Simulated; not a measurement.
CH₆GaNO

Input file:

```
crystal:
  periodic: [false, false, false]
  atoms:
    - { symbol: Ga, position_ang: [-0.270312, -1.164073, -0.23483] }
    - { symbol: "N", position_ang: [-0.306385, 1.96865, -0.973015] }
    - { symbol: O, position_ang: [-1.076889, -0.987146, -1.688131] }
    - { symbol: H, position_ang: [-0.783963, 1.261098, -1.552119] }
    - { symbol: C, position_ang: [0.639995, -1.505909, 1.450346] }
    - { symbol: H, position_ang: [-1.010055, 2.675552, -0.720814] }
    - { symbol: H, position_ang: [0.371341, 2.44002, -1.586412] }
    - { symbol: H, position_ang: [0.463954, -2.551266, 1.770064] }
    - { symbol: H, position_ang: [0.247575, -0.805481, 2.212199] }
    - { symbol: H, position_ang: [1.724639, -1.331345, 1.322712] }
basis:
  gaussian: { orbitals: def2-SVP }
hamiltonian:
  xc: pbe
relax:
  f_tol: 0.03
  max_steps: 50
output:
  orbitals: {}
```

Run with:

```sh
dft run input.yaml --threads 2 --pin off --max-ram 3072MiB --backend cpu --events-out ev --progress --plain --runs-dir out
```

The fields are those of the relaxed geometry.

All numbers below come from RKS PBE/def2-SVP.

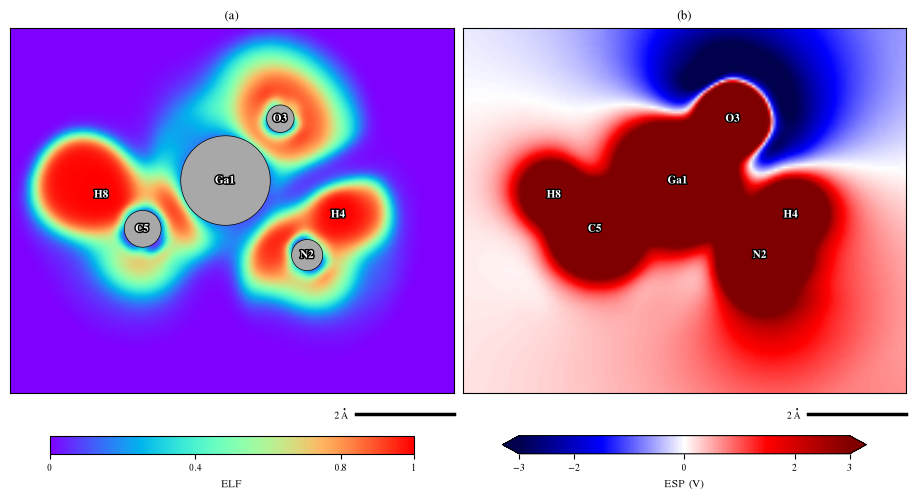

Figure 1. (a) ELF; (b) molecular electrostatic potential on the plane of atoms N2, Ga1 and O3. Grey discs cover the atomic cores in the ELF map.

Q: What do the fields say about this system?

A: The section cuts through Ga, N, O, H and C sites.
Ga–O (1.69 Å): the ELF peaks at about 0.80 in the valence shell of O, 0.5 Å from its nucleus, and is about 0.25 at the midpoint.
C–Ga (1.96 Å): the ELF peaks at about 0.90 in the valence shell of C, 0.7 Å from its nucleus, and is about 0.55 at the midpoint.
Ga–N (2.26 Å): the ELF peaks at about 0.95 in the valence shell of N, 0.6 Å from its nucleus, and is about 0.25 at the midpoint.
N–H (1.04 Å): the ELF climbs to about 1 towards the hydrogen, as it does in any bond to H: an ordinary covalent bond to hydrogen.
C–H (1.11 Å): the ELF climbs to about 1 towards the hydrogen: an ordinary covalent bond to hydrogen.
The ELF also peaks beside O3, away from the bonds: lone-pair regions.
In this plane, outside the dense part of the molecule, the potential is most negative (−4.1 V) near O3.

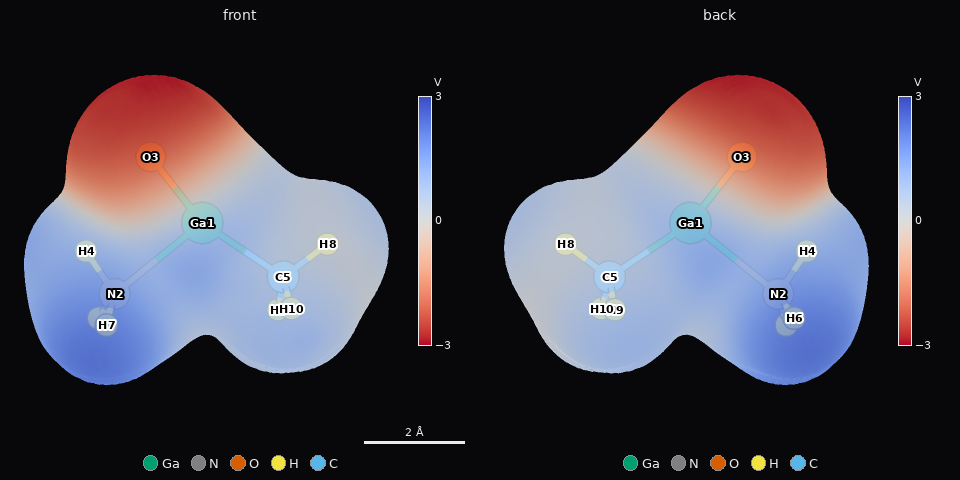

Figure 2. The molecular electrostatic potential painted on the density surface at 0.002 e/bohr³, seen from the front and from behind; red is negative and blue positive.

Q: Where is the surface potential most negative and most positive?

A: The most negative region (about −2.9 V, or −67 kcal/mol for a unit charge) lies over O3, the most positive (about +2.3 V, or +53 kcal/mol for a unit charge) over H6 and H7. O3 is a likely acceptor of a hydrogen bond.

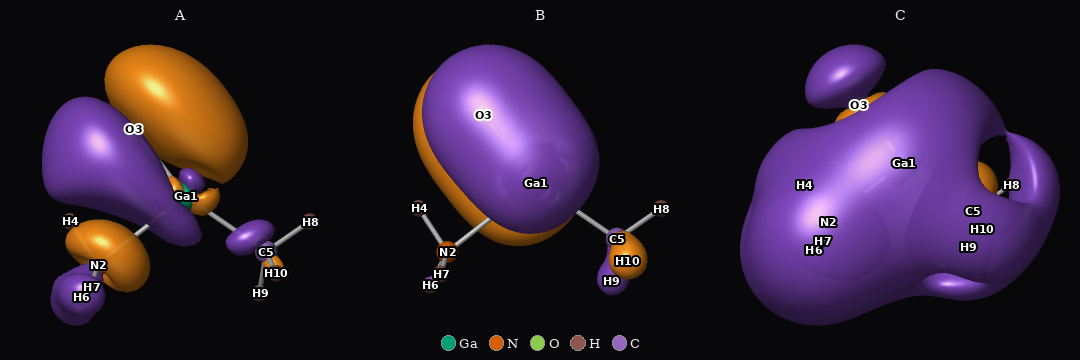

Figure 3. Three frontier orbitals at ±0.05 Å⁻³ᐟ² (orange and purple are the two phases), in no order.

Q: Which picture is the HOMO−1, the HOMO and the LUMO?

A: B is the HOMO−1 (−4.91 eV). By Hirshfeld shares it lies mainly on O3 (about 75 %) and Ga1 (about 25 %). A is the HOMO (−4.51 eV). By Hirshfeld shares it lies mainly on O3 (about 80 %) and Ga1 (about 10 %); largely a lone pair of O3. C is the LUMO (−0.77 eV). Its weight (Hirshfeld) is mainly on Ga1 (about 35 %), C5 (about 15 %), O3 (about 10 %), N2 (about 10 %), H6 (about 10 %) and H7 (about 10 %).

Q: What is the HOMO–LUMO gap?

A: 3.74 eV between the orbital energies.

The PBE/def2-SVP relaxation behind this (10 atoms in its input) took 17 s (wall time) on 2 threads of Arm Neoverse V2, with a peak memory of 0.15 GiB. The host was shared, so the time is rough. The program was a development build.
